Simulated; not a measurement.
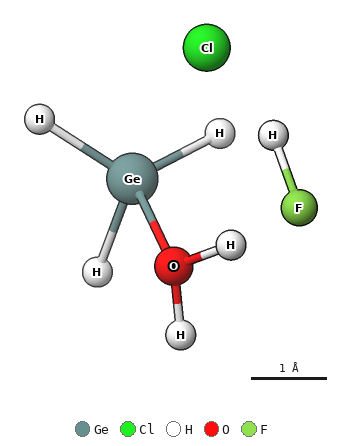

The starting structure (ball-and-stick view, seen at a tilt). Sticks mark near contacts.

GeH₆ClOF: molecular dynamics (part 1 of 5)

The run: molecular dynamics of GeH₆ClOF. Method and program: RKS PBE0/def2-SVP.

It belongs to a series of runs on one base structure; here: dynamics from the highest image of the converged band.

## Input file
```yaml
crystal:
  periodic: [false, false, false]
  atoms:
    - { symbol: Ge, position_ang: [-0.773923, 0.706604, -0.80641] }
    - { symbol: Cl, position_ang: [-0.762608, -1.99555, -0.158425] }
    - { symbol: H, position_ang: [-0.767748, 0.058511, -2.182821] }
    - { symbol: H, position_ang: [-1.971758, 0.632716, 0.133467] }
    - { symbol: H, position_ang: [-0.438853, 2.220888, -0.999554] }
    - { symbol: H, position_ang: [1.065878, -0.308303, 0.823233] }
    - { symbol: O, position_ang: [0.907584, 0.481829, 0.109279] }
    - { symbol: H, position_ang: [0.345988, -1.78616, 1.039892] }
    - { symbol: F, position_ang: [1.101674, -1.325743, 1.632191] }
    - { symbol: H, position_ang: [1.293764, 1.315105, 0.409247] }
basis:
  gaussian: { orbitals: def2-SVP }
hamiltonian:
  xc: pbe0
md:
  timestep: 0.5
  n_steps: 200
  ensemble: nve
  temperature: 100.0
  initial_velocities: maxwell_boltzmann
  seed: 3615
```

Machine: 2 threads of Arm Neoverse V2, 24 GiB of memory available, shared host.

Launch command:
```bash
dft run input.yaml --threads 2 --pin off --max-ram 3072MiB --backend cpu --events-out ev --progress --plain --runs-dir out
```

## What the program printed
```
Engine: dft, aarch64-unknown-linux-gnu
Functional definition: PBE0
  parameter a = 0.25
  parameter kappa = 0.804
  parameter beta = 0.06672455060314922
  exchange = (1 - a)*pbe_x(kappa = kappa, mu = beta*pi^2/3) + a*exact_x
  correlation = pbe_c(beta = beta)
1129 factors; integrals over basis functions are off by at most 3.3e-4 eV
mean field evaluation 1: about -73868.8920 eV, gradient 4.5e1 eV
mean field evaluation 2: about -73866.5999 eV, gradient 5.9e1 eV
mean field evaluation 4: about -73872.0774 eV, gradient 1.8e0 eV
mean field evaluation 8: about -73872.0972 eV, gradient 1.1e-1 eV
mean field evaluation 16: about -73872.0973 eV, gradient 1.0e-5 eV
mean field -73872.09727452 eV, -2714.7495025325 hartree, gradient 1.0e-5 eV, S^2 0.000000; 0 other end points of the search recorded, 0 dependent functions left out
the calculation of the forces begins
reference -73872.09729880 eV, -2714.7495034250 hartree; 36, 36 occupied and 72, 72 virtual orbitals, 1129 factors
md step     0: t =     0.00 fs  T =   100.0 K  F+E_penalty+E_count = -73872.09727452 eV  E_kin = 0.103408 eV  conserved = -73871.99386652 eV  (27 SCF iters)
these checks for a lower state are left out or cut short: starts, cluster_reference, orbital_swaps, neighbouring_geometries, increment
1129 factors; integrals over basis functions are off by at most 3.4e-4 eV
mean field -73872.09602240 eV, -2714.7494565180 hartree, gradient 7.5e-6 eV, S^2 0.000000; 0 other end points of the search recorded, 0 dependent functions left out
the calculation of the forces begins
reference -73872.09604668 eV, -2714.7494574105 hartree; 36, 36 occupied and 72, 72 virtual orbitals, 1129 factors
md step     1: t =     0.50 fs  T =    98.8 K  F+E_penalty+E_count = -73872.09602240 eV  E_kin = 0.102164 eV  conserved = -73871.99385811 eV  (29 SCF iters)
[... from here on the SCF iterations and repeated set-up lines of each step are left out, up to the last step ...]
md step     2: t =     1.00 fs  T =    94.9 K  F+E_penalty+E_count = -73872.09195256 eV  E_kin = 0.098131 eV  conserved = -73871.99382106 eV  (30 SCF iters)
md step     3: t =     1.50 fs  T =    88.9 K  F+E_penalty+E_count = -73872.08566656 eV  E_kin = 0.091904 eV  conserved = -73871.99376213 eV  (30 SCF iters)
md step     4: t =     2.00 fs  T =    81.6 K  F+E_penalty+E_count = -73872.07810733 eV  E_kin = 0.084414 eV  conserved = -73871.99369287 eV  (24 SCF iters)
md step     5: t =     2.50 fs  T =    74.2 K  F+E_penalty+E_count = -73872.07037614 eV  E_kin = 0.076749 eV  conserved = -73871.99362679 eV  (24 SCF iters)
md step     6: t =     3.00 fs  T =    67.6 K  F+E_penalty+E_count = -73872.06352151 eV  E_kin = 0.069946 eV  conserved = -73871.99357599 eV  (24 SCF iters)
md step     7: t =     3.50 fs  T =    62.7 K  F+E_penalty+E_count = -73872.05834990 eV  E_kin = 0.064801 eV  conserved = -73871.99354900 eV  (23 SCF iters)
md step     8: t =     4.00 fs  T =    59.7 K  F+E_penalty+E_count = -73872.05529556 eV  E_kin = 0.061747 eV  conserved = -73871.99354837 eV  (24 SCF iters)
md step     9: t =     4.50 fs  T =    58.8 K  F+E_penalty+E_count = -73872.05437431 eV  E_kin = 0.060802 eV  conserved = -73871.99357224 eV  (24 SCF iters)
md step    10: t =     5.00 fs  T =    59.6 K  F+E_penalty+E_count = -73872.05521607 eV  E_kin = 0.061602 eV  conserved = -73871.99361393 eV  (24 SCF iters)
md step    11: t =     5.50 fs  T =    61.4 K  F+E_penalty+E_count = -73872.05716578 eV  E_kin = 0.063502 eV  conserved = -73871.99366427 eV  (24 SCF iters)
md step    12: t =     6.00 fs  T =    63.5 K  F+E_penalty+E_count = -73872.05942411 eV  E_kin = 0.065710 eV  conserved = -73871.99371402 eV  (24 SCF iters)
md step    13: t =     6.50 fs  T =    65.2 K  F+E_penalty+E_count = -73872.06119731 eV  E_kin = 0.067443 eV  conserved = -73871.99375466 eV  (24 SCF iters)
md step    14: t =     7.00 fs  T =    65.8 K  F+E_penalty+E_count = -73872.06183197 eV  E_kin = 0.068052 eV  conserved = -73871.99377948 eV  (24 SCF iters)
md step    15: t =     7.50 fs  T =    64.9 K  F+E_penalty+E_count = -73872.06091758 eV  E_kin = 0.067132 eV  conserved = -73871.99378522 eV  (24 SCF iters)
md step    16: t =     8.00 fs  T =    62.4 K  F+E_penalty+E_count = -73872.05834433 eV  E_kin = 0.064573 eV  conserved = -73871.99377126 eV  (24 SCF iters)
md step    17: t =     8.50 fs  T =    58.6 K  F+E_penalty+E_count = -73872.05431567 eV  E_kin = 0.060576 eV  conserved = -73871.99374008 eV  (24 SCF iters)
md step    18: t =     9.00 fs  T =    53.8 K  F+E_penalty+E_count = -73872.04931105 eV  E_kin = 0.055614 eV  conserved = -73871.99369676 eV  (24 SCF iters)
md step    19: t =     9.50 fs  T =    48.7 K  F+E_penalty+E_count = -73872.04400193 eV  E_kin = 0.050352 eV  conserved = -73871.99364956 eV  (24 SCF iters)
md step    20: t =    10.00 fs  T =    44.0 K  F+E_penalty+E_count = -73872.03912527 eV  E_kin = 0.045518 eV  conserved = -73871.99360767 eV  (24 SCF iters)
md step    21: t =    10.50 fs  T =    40.4 K  F+E_penalty+E_count = -73872.03533872 eV  E_kin = 0.041760 eV  conserved = -73871.99357899 eV  (28 SCF iters)
md step    22: t =    11.00 fs  T =    38.2 K  F+E_penalty+E_count = -73872.03309083 eV  E_kin = 0.039522 eV  conserved = -73871.99356885 eV  (24 SCF iters)
md step    23: t =    11.50 fs  T =    37.7 K  F+E_penalty+E_count = -73872.03253819 eV  E_kin = 0.038960 eV  conserved = -73871.99357803 eV  (24 SCF iters)
md step    24: t =    12.00 fs  T =    38.6 K  F+E_penalty+E_count = -73872.03353340 eV  E_kin = 0.039930 eV  conserved = -73871.99360294 eV  (24 SCF iters)
md step    25: t =    12.50 fs  T =    40.7 K  F+E_penalty+E_count = -73872.03568056 eV  E_kin = 0.042043 eV  conserved = -73871.99363713 eV  (24 SCF iters)
md step    26: t =    13.00 fs  T =    43.3 K  F+E_penalty+E_count = -73872.03843545 eV  E_kin = 0.044761 eV  conserved = -73871.99367398 eV  (24 SCF iters)
md step    27: t =    13.50 fs  T =    45.9 K  F+E_penalty+E_count = -73872.04121520 eV  E_kin = 0.047508 eV  conserved = -73871.99370726 eV  (24 SCF iters)
md step    28: t =    14.00 fs  T =    48.1 K  F+E_penalty+E_count = -73872.04349492 eV  E_kin = 0.049762 eV  conserved = -73871.99373247 eV  (24 SCF iters)
md step    29: t =    14.50 fs  T =    49.4 K  F+E_penalty+E_count = -73872.04487783 eV  E_kin = 0.051131 eV  conserved = -73871.99374733 eV  (24 SCF iters)
md step    30: t =    15.00 fs  T =    49.7 K  F+E_penalty+E_count = -73872.04513801 eV  E_kin = 0.051388 eV  conserved = -73871.99374991 eV  (24 SCF iters)
md step    31: t =    15.50 fs  T =    48.8 K  F+E_penalty+E_count = -73872.04424661 eV  E_kin = 0.050507 eV  conserved = -73871.99373959 eV  (24 SCF iters)
md step    32: t =    16.00 fs  T =    47.1 K  F+E_penalty+E_count = -73872.04238016 eV  E_kin = 0.048663 eV  conserved = -73871.99371685 eV  (24 SCF iters)
md step    33: t =    16.50 fs  T =    44.7 K  F+E_penalty+E_count = -73872.03990893 eV  E_kin = 0.046225 eV  conserved = -73871.99368417 eV  (24 SCF iters)
md step    34: t =    17.00 fs  T =    42.3 K  F+E_penalty+E_count = -73872.03735451 eV  E_kin = 0.043708 eV  conserved = -73871.99364667 eV  (24 SCF iters)
md step    35: t =    17.50 fs  T =    40.3 K  F+E_penalty+E_count = -73872.03530834 eV  E_kin = 0.041696 eV  conserved = -73871.99361186 eV  (24 SCF iters)
md step    36: t =    18.00 fs  T =    39.4 K  F+E_penalty+E_count = -73872.03431396 eV  E_kin = 0.040725 eV  conserved = -73871.99358851 eV  (24 SCF iters)
md step    37: t =    18.50 fs  T =    39.8 K  F+E_penalty+E_count = -73872.03473210 eV  E_kin = 0.041148 eV  conserved = -73871.99358408 eV  (24 SCF iters)
md step    38: t =    19.00 fs  T =    41.6 K  F+E_penalty+E_count = -73872.03662554 eV  E_kin = 0.043023 eV  conserved = -73871.99360225 eV  (24 SCF iters)
md step    39: t =    19.50 fs  T =    44.5 K  F+E_penalty+E_count = -73872.03970444 eV  E_kin = 0.046064 eV  conserved = -73871.99364072 eV  (24 SCF iters)
md step    40: t =    20.00 fs  T =    48.0 K  F+E_penalty+E_count = -73872.04336279 eV  E_kin = 0.049672 eV  conserved = -73871.99369128 eV  (24 SCF iters)
md step    41: t =    20.50 fs  T =    51.3 K  F+E_penalty+E_count = -73872.04680596 eV  E_kin = 0.053064 eV  conserved = -73871.99374193 eV  (24 SCF iters)
md step    42: t =    21.00 fs  T =    53.6 K  F+E_penalty+E_count = -73872.04923699 eV  E_kin = 0.055457 eV  conserved = -73871.99378046 eV  (24 SCF iters)
md step    43: t =    21.50 fs  T =    54.4 K  F+E_penalty+E_count = -73872.05004656 eV  E_kin = 0.056248 eV  conserved = -73871.99379809 eV  (24 SCF iters)
md step    44: t =    22.00 fs  T =    53.3 K  F+E_penalty+E_count = -73872.04895111 eV  E_kin = 0.055160 eV  conserved = -73871.99379152 eV  (24 SCF iters)
md step    45: t =    22.50 fs  T =    50.6 K  F+E_penalty+E_count = -73872.04604524 eV  E_kin = 0.052282 eV  conserved = -73871.99376346 eV  (28 SCF iters)
md step    46: t =    23.00 fs  T =    46.5 K  F+E_penalty+E_count = -73872.04176271 eV  E_kin = 0.048042 eV  conserved = -73871.99372092 eV  (23 SCF iters)
md step    47: t =    23.50 fs  T =    41.7 K  F+E_penalty+E_count = -73872.03676888 eV  E_kin = 0.043096 eV  conserved = -73871.99367265 eV  (24 SCF iters)
md step    48: t =    24.00 fs  T =    36.9 K  F+E_penalty+E_count = -73872.03182135 eV  E_kin = 0.038194 eV  conserved = -73871.99362727 eV  (24 SCF iters)
md step    49: t =    24.50 fs  T =    32.9 K  F+E_penalty+E_count = -73872.02763462 eV  E_kin = 0.034043 eV  conserved = -73871.99359146 eV  (23 SCF iters)
md step    50: t =    25.00 fs  T =    30.2 K  F+E_penalty+E_count = -73872.02477611 eV  E_kin = 0.031207 eV  conserved = -73871.99356901 eV  (24 SCF iters)
md step    51: t =    25.50 fs  T =    29.1 K  F+E_penalty+E_count = -73872.02360531 eV  E_kin = 0.030044 eV  conserved = -73871.99356082 eV  (24 SCF iters)
md step    52: t =    26.00 fs  T =    29.7 K  F+E_penalty+E_count = -73872.02425373 eV  E_kin = 0.030687 eV  conserved = -73871.99356657 eV  (24 SCF iters)
md step    53: t =    26.50 fs  T =    32.0 K  F+E_penalty+E_count = -73872.02663017 eV  E_kin = 0.033045 eV  conserved = -73871.99358496 eV  (24 SCF iters)
md step    54: t =    27.00 fs  T =    35.6 K  F+E_penalty+E_count = -73872.03044024 eV  E_kin = 0.036826 eV  conserved = -73871.99361434 eV  (24 SCF iters)
md step    55: t =    27.50 fs  T =    40.2 K  F+E_penalty+E_count = -73872.03521302 eV  E_kin = 0.041561 eV  conserved = -73871.99365210 eV  (24 SCF iters)
md step    56: t =    28.00 fs  T =    45.1 K  F+E_penalty+E_count = -73872.04034247 eV  E_kin = 0.046648 eV  conserved = -73871.99369460 eV  (24 SCF iters)
md step    57: t =    28.50 fs  T =    49.7 K  F+E_penalty+E_count = -73872.04515225 eV  E_kin = 0.051417 eV  conserved = -73871.99373539 eV  (23 SCF iters)
md step    58: t =    29.00 fs  T =    53.4 K  F+E_penalty+E_count = -73872.04899492 eV  E_kin = 0.055228 eV  conserved = -73871.99376715 eV  (24 SCF iters)
md step    59: t =    29.50 fs  T =    55.7 K  F+E_penalty+E_count = -73872.05137070 eV  E_kin = 0.057588 eV  conserved = -73871.99378252 eV  (24 SCF iters)
md step    60: t =    30.00 fs  T =    56.3 K  F+E_penalty+E_count = -73872.05204221 eV  E_kin = 0.058266 eV  conserved = -73871.99377670 eV  (25 SCF iters)
md step    61: t =    30.50 fs  T =    55.5 K  F+E_penalty+E_count = -73872.05110851 eV  E_kin = 0.057359 eV  conserved = -73871.99374932 eV  (25 SCF iters)
md step    62: t =    31.00 fs  T =    53.5 K  F+E_penalty+E_count = -73872.04901019 eV  E_kin = 0.055305 eV  conserved = -73871.99370472 eV  (24 SCF iters)
md step    63: t =    31.50 fs  T =    51.1 K  F+E_penalty+E_count = -73872.04645673 eV  E_kin = 0.052805 eV  conserved = -73871.99365179 eV  (24 SCF iters)
md step    64: t =    32.00 fs  T =    49.0 K  F+E_penalty+E_count = -73872.04428652 eV  E_kin = 0.050685 eV  conserved = -73871.99360173 eV  (24 SCF iters)
md step    65: t =    32.50 fs  T =    48.1 K  F+E_penalty+E_count = -73872.04329110 eV  E_kin = 0.049726 eV  conserved = -73871.99356500 eV  (24 SCF iters)
md step    66: t =    33.00 fs  T =    48.8 K  F+E_penalty+E_count = -73872.04404729 eV  E_kin = 0.050498 eV  conserved = -73871.99354950 eV  (24 SCF iters)
md step    67: t =    33.50 fs  T =    51.5 K  F+E_penalty+E_count = -73872.04679606 eV  E_kin = 0.053238 eV  conserved = -73871.99355802 eV  (24 SCF iters)
md step    68: t =    34.00 fs  T =    55.9 K  F+E_penalty+E_count = -73872.05139991 eV  E_kin = 0.057812 eV  conserved = -73871.99358798 eV  (24 SCF iters)
md step    69: t =    34.50 fs  T =    61.7 K  F+E_penalty+E_count = -73872.05738445 eV  E_kin = 0.063752 eV  conserved = -73871.99363223 eV  (28 SCF iters)
md step    70: t =    35.00 fs  T =    68.0 K  F+E_penalty+E_count = -73872.06404786 eV  E_kin = 0.070366 eV  conserved = -73871.99368182 eV  (25 SCF iters)
md step    71: t =    35.50 fs  T =    74.3 K  F+E_penalty+E_count = -73872.07060165 eV  E_kin = 0.076874 eV  conserved = -73871.99372796 eV  (29 SCF iters)
md step    72: t =    36.00 fs  T =    79.8 K  F+E_penalty+E_count = -73872.07630816 eV  E_kin = 0.082544 eV  conserved = -73871.99376450 eV  (30 SCF iters)
md step    73: t =    36.50 fs  T =    83.9 K  F+E_penalty+E_count = -73872.08058577 eV  E_kin = 0.086800 eV  conserved = -73871.99378590 eV  (29 SCF iters)
md step    74: t =    37.00 fs  T =    86.4 K  F+E_penalty+E_count = -73872.08308487 eV  E_kin = 0.089295 eV  conserved = -73871.99379025 eV  (30 SCF iters)
md step    75: t =    37.50 fs  T =    87.0 K  F+E_penalty+E_count = -73872.08372686 eV  E_kin = 0.089951 eV  conserved = -73871.99377618 eV  (30 SCF iters)
md step    76: t =    38.00 fs  T =    86.0 K  F+E_penalty+E_count = -73872.08272210 eV  E_kin = 0.088977 eV  conserved = -73871.99374549 eV  (30 SCF iters)
md step    77: t =    38.50 fs  T =    84.0 K  F+E_penalty+E_count = -73872.08055167 eV  E_kin = 0.086850 eV  conserved = -73871.99370127 eV  (30 SCF iters)
md step    78: t =    39.00 fs  T =    81.5 K  F+E_penalty+E_count = -73872.07791275 eV  E_kin = 0.084263 eV  conserved = -73871.99364978 eV  (29 SCF iters)
md step    79: t =    39.50 fs  T =    79.3 K  F+E_penalty+E_count = -73872.07561840 eV  E_kin = 0.082019 eV  conserved = -73871.99359967 eV  (29 SCF iters)
md step    80: t =    40.00 fs  T =    78.2 K  F+E_penalty+E_count = -73872.07446372 eV  E_kin = 0.080904 eV  conserved = -73871.99355938 eV  (29 SCF iters)
md step    81: t =    40.50 fs  T =    78.9 K  F+E_penalty+E_count = -73872.07508707 eV  E_kin = 0.081551 eV  conserved = -73871.99353608 eV  (29 SCF iters)
md step    82: t =    41.00 fs  T =    81.5 K  F+E_penalty+E_count = -73872.07785661 eV  E_kin = 0.084323 eV  conserved = -73871.99353383 eV  (29 SCF iters)
md step    83: t =    41.50 fs  T =    86.3 K  F+E_penalty+E_count = -73872.08281063 eV  E_kin = 0.089259 eV  conserved = -73871.99355160 eV  (29 SCF iters)
md step    84: t =    42.00 fs  T =    92.9 K  F+E_penalty+E_count = -73872.08966918 eV  E_kin = 0.096084 eV  conserved = -73871.99358530 eV  (29 SCF iters)
md step    85: t =    42.50 fs  T =   100.8 K  F+E_penalty+E_count = -73872.09790556 eV  E_kin = 0.104278 eV  conserved = -73871.99362747 eV  (29 SCF iters)
md step    86: t =    43.00 fs  T =   109.5 K  F+E_penalty+E_count = -73872.10686165 eV  E_kin = 0.113191 eV  conserved = -73871.99367103 eV  (29 SCF iters)
md step    87: t =    43.50 fs  T =   118.1 K  F+E_penalty+E_count = -73872.11586768 eV  E_kin = 0.122158 eV  conserved = -73871.99370944 eV  (29 SCF iters)
md step    88: t =    44.00 fs  T =   126.3 K  F+E_penalty+E_count = -73872.12434317 eV  E_kin = 0.130603 eV  conserved = -73871.99373990 eV  (29 SCF iters)
md step    89: t =    44.50 fs  T =   133.5 K  F+E_penalty+E_count = -73872.13185265 eV  E_kin = 0.138092 eV  conserved = -73871.99376053 eV  (27 SCF iters)
md step    90: t =    45.00 fs  T =   139.6 K  F+E_penalty+E_count = -73872.13812797 eV  E_kin = 0.144356 eV  conserved = -73871.99377221 eV  (29 SCF iters)
md step    91: t =    45.50 fs  T =   144.4 K  F+E_penalty+E_count = -73872.14306231 eV  E_kin = 0.149287 eV  conserved = -73871.99377541 eV  (29 SCF iters)
md step    92: t =    46.00 fs  T =   147.9 K  F+E_penalty+E_count = -73872.14670135 eV  E_kin = 0.152931 eV  conserved = -73871.99377036 eV  (29 SCF iters)
md step    93: t =    46.50 fs  T =   150.4 K  F+E_penalty+E_count = -73872.14923584 eV  E_kin = 0.155478 eV  conserved = -73871.99375765 eV  (30 SCF iters)
md step    94: t =    47.00 fs  T =   152.1 K  F+E_penalty+E_count = -73872.15098932 eV  E_kin = 0.157250 eV  conserved = -73871.99373950 eV  (30 SCF iters)
md step    95: t =    47.50 fs  T =   153.4 K  F+E_penalty+E_count = -73872.15238528 eV  E_kin = 0.158668 eV  conserved = -73871.99371737 eV  (30 SCF iters)
md step    96: t =    48.00 fs  T =   154.9 K  F+E_penalty+E_count = -73872.15389915 eV  E_kin = 0.160203 eV  conserved = -73871.99369585 eV  (30 SCF iters)
md step    97: t =    48.50 fs  T =   157.0 K  F+E_penalty+E_count = -73872.15599010 eV  E_kin = 0.162312 eV  conserved = -73871.99367824 eV  (30 SCF iters)
md step    98: t =    49.00 fs  T =   159.9 K  F+E_penalty+E_count = -73872.15904309 eV  E_kin = 0.165377 eV  conserved = -73871.99366621 eV  (30 SCF iters)
md step    99: t =    49.50 fs  T =   164.1 K  F+E_penalty+E_count = -73872.16333242 eV  E_kin = 0.169672 eV  conserved = -73871.99366074 eV  (30 SCF iters)
md step   100: t =    50.00 fs  T =   169.6 K  F+E_penalty+E_count = -73872.16900362 eV  E_kin = 0.175341 eV  conserved = -73871.99366219 eV  (29 SCF iters)
md step   101: t =    50.50 fs  T =   176.4 K  F+E_penalty+E_count = -73872.17606152 eV  E_kin = 0.182389 eV  conserved = -73871.99367246 eV  (30 SCF iters)
md step   102: t =    51.00 fs  T =   184.4 K  F+E_penalty+E_count = -73872.18434448 eV  E_kin = 0.190650 eV  conserved = -73871.99369446 eV  (29 SCF iters)
md step   103: t =    51.50 fs  T =   193.2 K  F+E_penalty+E_count = -73872.19348922 eV  E_kin = 0.199760 eV  conserved = -73871.99372971 eV  (29 SCF iters)
md step   104: t =    52.00 fs  T =   202.2 K  F+E_penalty+E_count = -73872.20291720 eV  E_kin = 0.209141 eV  conserved = -73871.99377578 eV  (30 SCF iters)
md step   105: t =    52.50 fs  T =   210.9 K  F+E_penalty+E_count = -73872.21188203 eV  E_kin = 0.218057 eV  conserved = -73871.99382465 eV  (29 SCF iters)
md step   106: t =    53.00 fs  T =   218.3 K  F+E_penalty+E_count = -73872.21959638 eV  E_kin = 0.225732 eV  conserved = -73871.99386472 eV  (29 SCF iters)
md step   107: t =    53.50 fs  T =   223.9 K  F+E_penalty+E_count = -73872.22540818 eV  E_kin = 0.231523 eV  conserved = -73871.99388534 eV  (30 SCF iters)
md step   108: t =    54.00 fs  T =   227.3 K  F+E_penalty+E_count = -73872.22896343 eV  E_kin = 0.235082 eV  conserved = -73871.99388111 eV  (27 SCF iters)
md step   109: t =    54.50 fs  T =   228.6 K  F+E_penalty+E_count = -73872.23029503 eV  E_kin = 0.236441 eV  conserved = -73871.99385354 eV  (30 SCF iters)
md step   110: t =    55.00 fs  T =   228.2 K  F+E_penalty+E_count = -73872.22981152 eV  E_kin = 0.236004 eV  conserved = -73871.99380781 eV  (30 SCF iters)
md step   111: t =    55.50 fs  T =   226.7 K  F+E_penalty+E_count = -73872.22820649 eV  E_kin = 0.234453 eV  conserved = -73871.99375395 eV  (29 SCF iters)
md step   112: t =    56.00 fs  T =   224.9 K  F+E_penalty+E_count = -73872.22631166 eV  E_kin = 0.232610 eV  conserved = -73871.99370182 eV  (30 SCF iters)
```

Run time: the PBE0/def2-SVP dynamics run behind this (10 atoms in its input) took 8 min on 2 threads of Arm Neoverse V2. The machine was shared, so the time is rough. The program was a development build.
